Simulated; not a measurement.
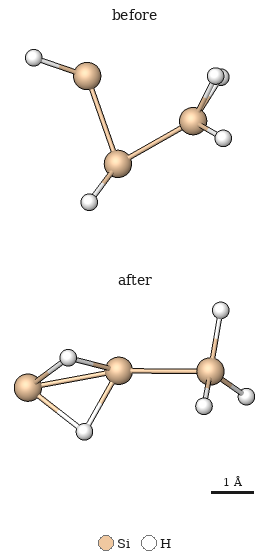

The structure of Si3H5 (charge +1) before (top) and after (bottom) a relaxation, at one scale.

Style: ball-and-stick. Shown at a tilt.

Level of theory: RKS PBE-D4/def2-SVP. Set-up: force threshold 0.03 eV/Å; at most 250 steps.

### Describe what moved and what it gained.

Over 34 accepted moves (37 points after the start) the energy falls by 100.0 kcal/mol. Largest force component: 3.1 eV/Å at the start, 0.022 eV/Å at the end. The line search rejected the trial steps at points 12, 21, 30 of the run, counted from 0. A Si atom moves most after the best rigid fit: 1.80 Å. Largest moves by element: Si 1.80 Å, H 1.44 Å. Among the contacts that change: Si–Si 2.855 → 4.525 Å, H–Si 3.294 → 1.687 Å, H–Si 3.146 → 1.754 Å, H–Si 1.479 → 1.756 Å. Among the angles between lasting bonds that change: Si–Si–Si 80.1° → 156.4°, Si–Si–H 124.7° → 48.7°, Si–Si–H 114.8° → 51.4°. The run took 37 s on 2 threads of Arm Neoverse V2, on a shared host.
